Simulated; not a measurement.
**CAM-B3LYP/STO-3G run of GeF2 (SMILES [F][Ge][F])**

What is the electronic atomisation energy of GeF2 at CAM-B3LYP/STO-3G? 

Program for the calculation: unnamed code.

48 further runs of the same task are left out: 12 that didn't finish, 36 set aside as unsound or not needed.

## 1. The structure to begin with

GeF2: 3 atoms, total charge 0, spin state singlet. As SMILES, `[F][Ge][F]`. Geometry: relaxed at PBE0-D4/def2-TZVP.

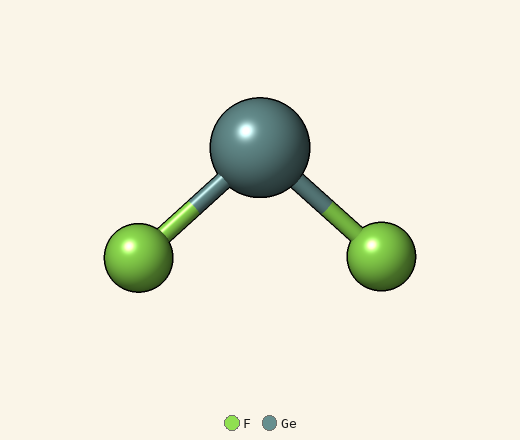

The structure, seen from a chosen angle (fluorine green, germanium teal).

## 2. A single-point energy at CAM-B3LYP/STO-3G

Input file in.yaml:

```yaml
crystal:
  periodic: [false, false, false]
  atoms:
    - {symbol: F, position_ang: [-0.675900, -1.101800, -0.497500]}
    - {symbol: Ge, position_ang: [0.637500, -0.295200, 0.320200]}
    - {symbol: F, position_ang: [0.027600, 1.332100, 0.164100]}
basis:
  gaussian: {orbitals: STO-3G}
hamiltonian: {xc: {name: CAM-B3LYP}}
accuracy: high
```

Command:

```console
$ dft run in.yaml --threads 1 --pin off --max-ram 2610MiB --events-out events.jsonl --progress --plain --runs-dir runs
```

The program printed:

```text
Warning: RAYON_NUM_THREADS=1 ignored (pool sized by the plan → 1); use --threads N
Functional definition: CAM-B3LYP
  name "CAM-B3LYP"
  parameter alpha = 0.19
  parameter beta = 0.46
  parameter omega = 0.33/bohr
  parameter ac = 0.81
  exchange = (1 - alpha - beta)*b88_x + beta*b88_x_sr(omega) + alpha*exact_x + beta*exact_x_lr(omega)
  correlation = (1 - ac)*vwn5_c + ac*lyp_c
426 factors; integrals over basis functions are off by at most 4.4e-9 eV
137 factors; integrals over basis functions are off by at most 1.2e-9 eV
mean field evaluation 1: about -61217.6365 eV, gradient 2.2e1 eV
mean field evaluation 2: about -61216.8186 eV, gradient 3.1e1 eV
mean field evaluation 4: about -61220.0423 eV, gradient 1.3e-1 eV
mean field evaluation 8: about -61220.0337 eV, gradient 4.4e-3 eV
mean field evaluation 16: about -61220.0337 eV, gradient 2.2e-7 eV
mean field -61220.03368609 eV, -2249.7947415346 hartree, gradient 5.3e-8 eV, S^2 0.000000; 0 other end points of the search recorded, 0 dependent functions left out
reference -61220.03369619 eV, -2249.7947419059 hartree; 25, 25 occupied and 3, 3 virtual orbitals, 426 factors
Total energy: -61220.03369619 eV, -2249.7947419059 hartree
```

Run time: 1.4 s. Hardware: 1 thread of Arm Neoverse V1, shared host; peak memory 0.098 GiB.

## 3. The F atom at the same level

Input file input.yaml:

```yaml
crystal:
  periodic: [false, false, false]
  atoms:
    - {symbol: F, position_ang: [0.000000, 0.000000, 0.000000]}
basis:
  gaussian: {orbitals: STO-3G}
magnetization: {spin_polarized: true, initial_magnetization: 1}
hamiltonian: {xc: {name: CAM-B3LYP}}
accuracy: high
```

Run the same way, it converges to -98.23985 Eh (log not shown).

## 4. The Ge atom, same level

Input file job.yaml:

```yaml
crystal:
  periodic: [false, false, false]
  atoms:
    - symbol: Ge
      position_ang: [0.000000, 0.000000, 0.000000]
basis:
  gaussian: {orbitals: STO-3G}
magnetization: {spin_polarized: true, initial_magnetization: 2}
hamiltonian: {xc: {name: CAM-B3LYP}}
accuracy: high
```

Command:

```console
$ dft run job.yaml --threads 1 --pin off --max-ram 2610MiB --events-out events.jsonl --progress --plain --runs-dir runs
```

The program printed:

```text
Warning: RAYON_NUM_THREADS=1 ignored (pool sized by the plan → 1); use --threads N
[... 8 set-up lines as earlier in the session ...]
138 factors; integrals over basis functions are off by at most 4.5e-9 eV
52 factors; integrals over basis functions are off by at most 2.2e-9 eV
mean field evaluation 1: about -55862.1633 eV, gradient 3.0e-1 eV
mean field evaluation 2: about -55862.1635 eV, gradient 1.4e-2 eV
mean field evaluation 4: about -55862.1672 eV, gradient 3.9e-4 eV
mean field evaluation 8: about -55862.1672 eV, gradient 2.8e-6 eV
mean field evaluation 16: about -55862.3310 eV, gradient 1.3e0 eV
mean field evaluation 32: about -55862.5102 eV, gradient 4.0e-2 eV
mean field evaluation 64: about -55862.4371 eV, gradient 1.4e0 eV
mean field -55862.51032059 eV, -2052.9093893121 hartree, gradient 3.7e-8 eV, S^2 2.217012; 7 other end points of the search recorded, 0 dependent functions left out
reference -55862.51033111 eV, -2052.9093896989 hartree; 17, 15 occupied and 1, 3 virtual orbitals, 138 factors
Total energy: -55862.51033111 eV, -2052.9093896989 hartree
```

It took 3.3 s on 1 thread of Arm Neoverse V1, shared host; peak memory 0.092 GiB.

## 5. Summary of results

At CAM-B3LYP/STO-3G:

| quantity | value |
| --- | --- |
| molecule: total energy | -2249.79474 Eh |
| F atom: total energy | -98.23985 Eh |
| F atom: ⟨S²⟩ | 0.750 |
| Ge atom: total energy | -2052.90939 Eh |
| Ge atom: ⟨S²⟩ | 2.217 |
| electronic atomisation energy | 11.038 eV |

What this shows: Taking the molecule apart into free atoms costs 11.04 eV (1065 kJ/mol), before zero-point energy and without spin-orbit coupling. In a minimal basis such a difference can be off by several eV, whatever the method. ⟨S²⟩ (Ge atom) is 2.22 where a pure triplet has 2.00: the reference is spin-contaminated.
